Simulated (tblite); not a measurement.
Geometry relaxation of C$_{6}$H$_{10}$BFO

- system: C$_{6}$H$_{10}$BFO
- method: GFN2-xTB geometry optimisation, gas phase (tblite 0.8.0)

It belongs to a series of runs on one base structure; here: ring closed by a new C-C bond.

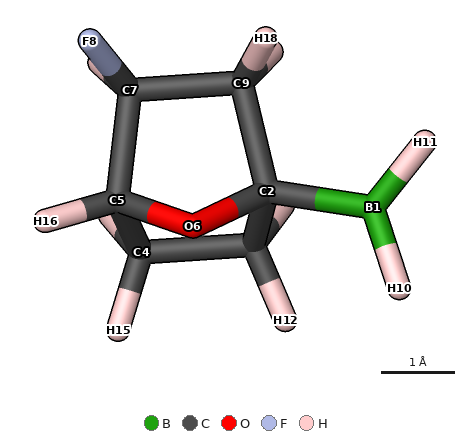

Fig. 1: The input geometry (stick view, seen at a tilt; atoms are numbered from 1 in the order of the input). Bond lengths as drawn: B–C 1.61 Å, B–H 1.17 to 1.20 Å, C–C 1.53 to 1.55 Å, C–F 1.39 Å, C–H 1.10 to 1.12 Å and C–O 1.39 Å.

**Results in brief**

```tsv
quantity	value
outcome	converged
total energy	−761.3491 eV
hardware	1 CPU thread, shared host
wall time	0.55 s
peak memory	0.18 GiB
```

**Input file**
```
{"job": {"kind": "relax", "xc": "GFN2-xTB", "basis": "xTB"}, "charge": 0, "multiplicity": 1}
B     -0.396100    -0.177700     2.379200
C     -0.154300    -0.013100     0.800200
C     -1.149800    -0.790300    -0.054900
C     -1.065100     0.014400    -1.366300
C     -0.025900     1.062800    -0.960600
O     -0.306800     1.301600     0.378600
C      1.369800     0.428000    -0.937000
F      2.349000     1.410900    -0.843400
C      1.288200    -0.368900     0.371600
H     -1.452000     0.131800     2.845900
H      0.436800    -0.604500     3.085600
H     -2.194100    -0.721500     0.357000
H     -0.883200    -1.852400    -0.188500
H     -0.732400    -0.623600    -2.216500
H     -2.039800     0.501000    -1.591800
H     -0.081500     1.988100    -1.572700
H      1.567400    -0.224300    -1.808700
H      2.034100     0.000400     1.102200
H      1.425700    -1.453300     0.212400
```

The first line tells a small driver script what to run in tblite; the rest is the geometry in Å.

Command:
```bash
OMP_NUM_THREADS=1 python <driver script> task.json out
```

**The program's output**
```
step      E/eV     max force
  0    -761.04077    2.861
  1    -761.20897    0.603
  2    -761.23520    0.328
  3    -761.25045    0.247
  4    -761.25749    0.217
  5    -761.26204    0.115
  6    -761.26437    0.101
  7    -761.26662    0.125
  8    -761.26853    0.138
  9    -761.27037    0.116
 10    -761.27203    0.090
 11    -761.27353    0.093
 12    -761.27488    0.081
 13    -761.27631    0.127
 14    -761.27808    0.143
 15    -761.28029    0.137
 16    -761.28248    0.156
 17    -761.28423    0.100
 18    -761.28560    0.102
 19    -761.28692    0.091
 20    -761.28836    0.123
 21    -761.28971    0.126
 22    -761.29102    0.089
 23    -761.29258    0.112
 24    -761.29456    0.125
 25    -761.29700    0.145
 26    -761.29986    0.155
 27    -761.30324    0.137
 28    -761.30721    0.106
 29    -761.31145    0.124
 30    -761.31549    0.205
 31    -761.29721    0.686
 32    -761.32121    0.179
 33    -761.32421    0.163
 34    -761.33212    0.204
 35    -761.33373    0.088
 36    -761.33491    0.054
 37    -761.33661    0.059
 38    -761.33747    0.054
 39    -761.33815    0.056
 40    -761.33885    0.055
 41    -761.33976    0.078
 42    -761.34072    0.082
 43    -761.34164    0.066
 44    -761.34242    0.070
 45    -761.34311    0.061
 46    -761.34374    0.055
 47    -761.34426    0.047
 48    -761.34470    0.047
 49    -761.34510    0.048
 50    -761.34545    0.056
 51    -761.34571    0.035
 52    -761.34590    0.036
 53    -761.34609    0.032
 54    -761.34631    0.037
 55    -761.34653    0.039
 56    -761.34673    0.046
 57    -761.34690    0.033
 58    -761.34711    0.043
 59    -761.34731    0.040
 60    -761.34751    0.032
 61    -761.34765    0.027
 62    -761.34775    0.026
 63    -761.34784    0.024
 64    -761.34791    0.016
 65    -761.34797    0.016
 66    -761.34801    0.016
 67    -761.34804    0.019
 68    -761.34808    0.016
 69    -761.34813    0.019
 70    -761.34817    0.019
 71    -761.34823    0.019
 72    -761.34830    0.021
 73    -761.34839    0.021
 74    -761.34849    0.019
 75    -761.34856    0.017
 76    -761.34862    0.020
 77    -761.34869    0.024
 78    -761.34877    0.028
 79    -761.34887    0.027
 80    -761.34895    0.019
 81    -761.34901    0.018
 82    -761.34903    0.025
 83    -761.34907    0.011
 84    -761.34909    0.010
```

**Trajectory as extended XYZ (Å, eV, eV/Å), 5 of the 85 frames kept, from step=0 to step=84**
```
19
Properties=species:S:1:pos:R:3:forces:R:3 step=0 energy=-761.04077
B    -0.3961   -0.1777    2.3792   -0.6460   0.1810   0.2790
C    -0.1543   -0.0131    0.8002    0.3800  -1.0500   2.6340
C    -1.1498   -0.7903   -0.0549   -1.1050  -0.5520  -0.3960
C    -1.0651    0.0144   -1.3663   -0.2880  -0.5100  -0.5930
C    -0.0259    1.0628   -0.9606   -0.0750   1.1260  -1.4810
O    -0.3068    1.3016    0.3786   -0.1940   0.9440  -0.0480
C     1.3698    0.4280   -0.9370    0.3130  -0.2920   0.0380
F     2.3490    1.4109   -0.8434   -0.2730  -0.4410  -0.3640
C     1.2882   -0.3689    0.3716    0.2560  -0.3550  -0.2420
H    -1.4520    0.1318    2.8459    0.5720  -0.1110  -0.3020
H     0.4368   -0.6045    3.0856   -0.1130   0.0080  -0.1760
H    -2.1941   -0.7215    0.3570    1.0070  -0.1730  -0.2020
H    -0.8832   -1.8524   -0.1885   -0.1420   0.4540   0.1590
H    -0.7324   -0.6236   -2.2165   -0.3340   0.5790   0.4400
H    -2.0398    0.5010   -1.5918    0.7240  -0.3410  -0.0360
H    -0.0815    1.9881   -1.5727    0.1320  -0.3630   0.4280
H     1.5674   -0.2243   -1.8087    0.2090   0.5590   0.1620
H     2.0341    0.0004    1.1022   -0.4390  -0.1790  -0.4490
H     1.4257   -1.4533    0.2124    0.0140   0.5150   0.1500
19
Properties=species:S:1:pos:R:3:forces:R:3 step=21 energy=-761.28971
B    -0.4464   -0.1724    2.4200    0.0080  -0.0170  -0.1250
C    -0.1327   -0.0272    0.8753    0.0090   0.0220  -0.0690
C    -1.1291   -0.8055   -0.0450    0.0130   0.0000   0.0130
C    -1.0471    0.0023   -1.3537    0.0030   0.0000   0.0020
C    -0.0405    1.0978   -0.9574    0.0120  -0.0100  -0.0010
O    -0.3085    1.3146    0.4082    0.0110   0.0350  -0.0290
C     1.3457    0.4241   -0.9598   -0.0100  -0.0190   0.0190
F     2.3628    1.3546   -0.9354   -0.0430  -0.0120  -0.0140
C     1.2875   -0.3711    0.3505    0.0070   0.0140   0.0060
H    -1.4409    0.2886    2.8145    0.0410   0.0250   0.0470
H     0.2902   -0.7453    3.1194   -0.0470  -0.0380  -0.0090
H    -2.1352   -0.7711    0.3693    0.0200  -0.0290   0.0290
H    -0.8290   -1.8434   -0.1685   -0.0360  -0.0110   0.0240
H    -0.6885   -0.5920   -2.1918   -0.0440   0.0040  -0.0210
H    -2.0084    0.4400   -1.6150    0.0010   0.0110   0.0160
H    -0.0919    2.0311   -1.5166    0.0080  -0.0480   0.0410
H     1.5148   -0.1825   -1.8555    0.0590   0.0280   0.0320
H     2.0529    0.0061    1.0266   -0.0110   0.0210   0.0330
H     1.4345   -1.4394    0.2074   -0.0010   0.0240   0.0070
19
Properties=species:S:1:pos:R:3:forces:R:3 step=42 energy=-761.34072
B    -0.4893   -0.1964    2.3825    0.0370   0.0160   0.0450
C    -0.1100    0.0128    0.8752   -0.0130   0.0590   0.0100
C    -1.0904   -0.8181   -0.0197   -0.0260  -0.0150  -0.0760
C    -1.0658   -0.0140   -1.3326   -0.0200  -0.0280  -0.0180
C    -0.0416    1.0811   -0.9855   -0.0330  -0.0140   0.0030
O    -0.3000    1.3357    0.3743   -0.0230   0.0480  -0.0160
C     1.3543    0.4284   -0.9687    0.0050   0.0150   0.0070
F     2.3422    1.3894   -0.9725    0.0170   0.0160  -0.0360
C     1.3210   -0.3151    0.3720    0.0000  -0.0190  -0.0180
H    -1.1732    0.5897    2.9037    0.0200  -0.0270   0.0160
H    -0.1354   -1.1643    2.9296   -0.0050   0.0020  -0.0260
H    -2.0883   -0.8364    0.4174    0.0160   0.0250  -0.0010
H    -0.7488   -1.8428   -0.1389    0.0200  -0.0210  -0.0010
H    -0.7706   -0.6102   -2.1941    0.0270   0.0000   0.0170
H    -2.0347    0.4407   -1.5363    0.0230  -0.0110   0.0110
H    -0.1022    1.9909   -1.5787    0.0190   0.0180   0.0380
H     1.5494   -0.1975   -1.8453   -0.0120  -0.0260   0.0430
H     2.0704    0.1164    1.0364   -0.0530   0.0020  -0.0050
H     1.5031   -1.3809    0.2737    0.0010  -0.0420   0.0060
19
Properties=species:S:1:pos:R:3:forces:R:3 step=63 energy=-761.34784
B    -0.4637   -0.2024    2.3915   -0.0070   0.0050  -0.0140
C    -0.1395    0.0229    0.8716    0.0010  -0.0040   0.0010
C    -1.1005   -0.8151   -0.0388    0.0100  -0.0050   0.0210
C    -1.0607   -0.0172   -1.3533    0.0050   0.0050   0.0050
C    -0.0493    1.0849   -0.9904    0.0150   0.0000   0.0050
O    -0.3277    1.3436    0.3650    0.0000  -0.0080   0.0050
C     1.3442    0.4242   -0.9599    0.0060  -0.0020   0.0070
F     2.3441    1.3718   -0.9927    0.0000   0.0010  -0.0010
C     1.3036   -0.2973    0.3911   -0.0120  -0.0030   0.0010
H    -1.0539    0.6013    2.9920    0.0130   0.0060   0.0000
H    -0.1469   -1.2176    2.8718   -0.0030   0.0080   0.0000
H    -2.1031   -0.8305    0.3862   -0.0020   0.0050  -0.0010
H    -0.7534   -1.8397   -0.1440    0.0090  -0.0080  -0.0140
H    -0.7396   -0.6117   -2.2059   -0.0010  -0.0070   0.0000
H    -2.0289    0.4273   -1.5752   -0.0090   0.0010  -0.0070
H    -0.0959    1.9977   -1.5802   -0.0070  -0.0060   0.0070
H     1.5279   -0.2297   -1.8178    0.0020   0.0080   0.0030
H     2.0314    0.1600    1.0614   -0.0140  -0.0030  -0.0070
H     1.5022   -1.3633    0.3201   -0.0060   0.0040  -0.0090
19
Properties=species:S:1:pos:R:3:forces:R:3 step=84 energy=-761.34909
B    -0.4497   -0.1921    2.3976    0.0040  -0.0010  -0.0010
C    -0.1571    0.0130    0.8680   -0.0030   0.0040   0.0000
C    -1.1022   -0.8274   -0.0523   -0.0030   0.0000  -0.0010
C    -1.0591   -0.0242   -1.3638   -0.0010  -0.0020   0.0010
C    -0.0570    1.0824   -0.9895   -0.0010   0.0000   0.0000
O    -0.3463    1.3348    0.3643    0.0000   0.0030   0.0000
C     1.3398    0.4305   -0.9502    0.0020   0.0020  -0.0020
F     2.3336    1.3845   -0.9711    0.0060   0.0010   0.0060
C     1.2931   -0.2986    0.3965   -0.0050   0.0020  -0.0020
H    -0.9104    0.6688    3.0312    0.0030   0.0010  -0.0090
H    -0.2214   -1.2382    2.8607    0.0060  -0.0050   0.0000
H    -2.1077   -0.8516    0.3649   -0.0030  -0.0010   0.0000
H    -0.7464   -1.8490   -0.1621    0.0000   0.0020   0.0010
H    -0.7289   -0.6127   -2.2174    0.0010  -0.0060   0.0050
H    -2.0285    0.4156   -1.5915   -0.0010  -0.0030   0.0010
H    -0.1067    1.9964   -1.5767    0.0020   0.0020   0.0020
H     1.5347   -0.2185   -1.8092    0.0040   0.0020  -0.0040
H     2.0134    0.1588    1.0744   -0.0030  -0.0050  -0.0020
H     1.4970   -1.3631    0.3189   -0.0070   0.0030   0.0040
```

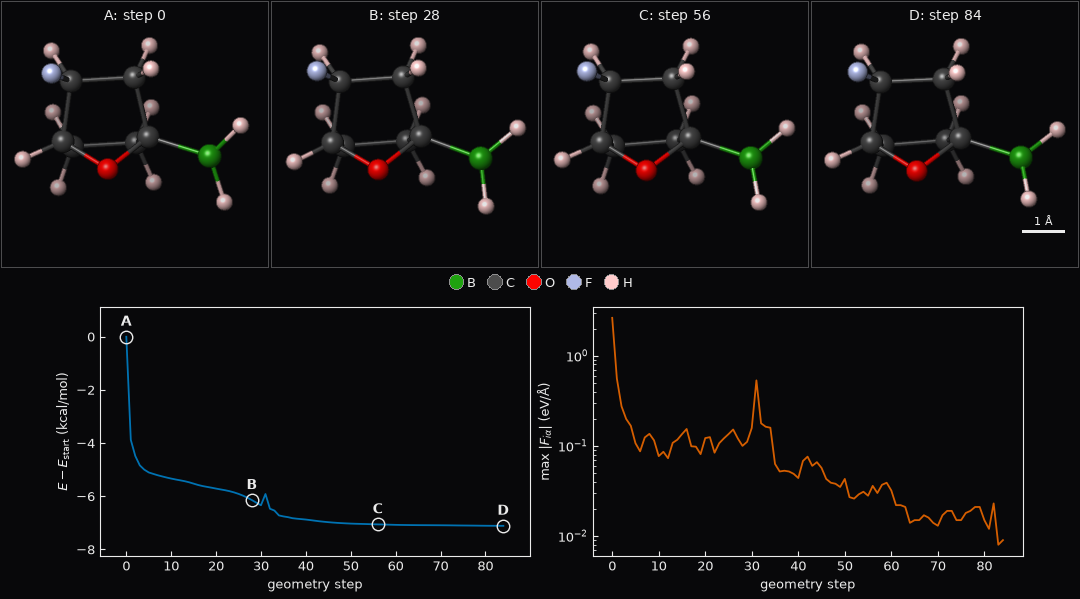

Fig. 2: Frames of the relaxation (ball-and-stick view, seen at a tilt) above the curves, on which the letters mark them (steps are counted from 0).

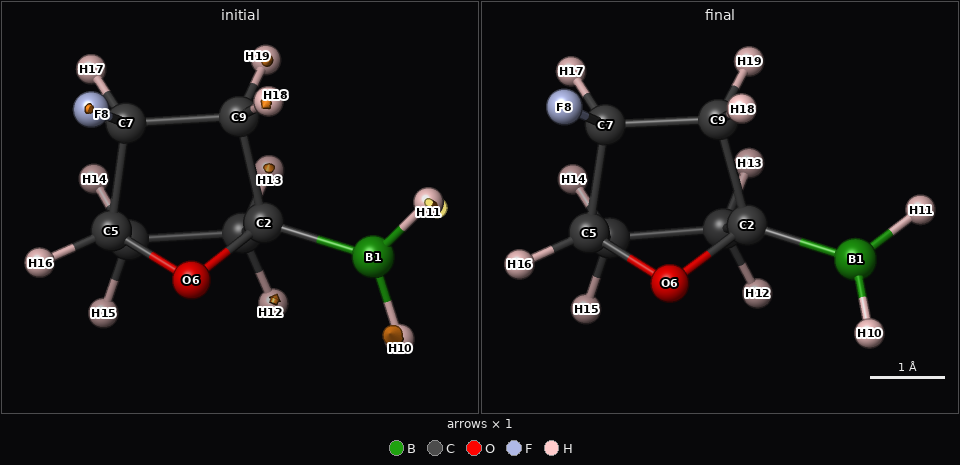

Fig. 3: Before (left) and after (right) the relaxation, at one scale (ball-and-stick view, seen at a tilt). The orange arrows give the displacements, at true length. The largest move after the best rigid fit is that of H11, 0.95 Å. By element the largest moves are H 0.95 Å, F 0.12 Å, C 0.07 Å, B 0.06 Å, O 0.05 Å. Among the contacts that change: C2–C3 1.525 → 1.564 Å, C2–O6 1.389 → 1.427 Å, C3–H12 1.125 → 1.089 Å, B1–C2 1.606 → 1.571 Å. Among the angles that change: F8–C7–H17 110.1° → 105.7°, B1–C2–O6 112.3° → 116.1°, C2–B1–H11 121.5° → 117.9°. Over 84 geometry steps the energy falls by 7.11 kcal/mol. The largest force component goes from 2.6 to 0.009 eV/Å. (Atoms are counted from 1 in the order of the input.)

Hardware: one thread of Arm Neoverse V1. The machine was shared with other jobs.
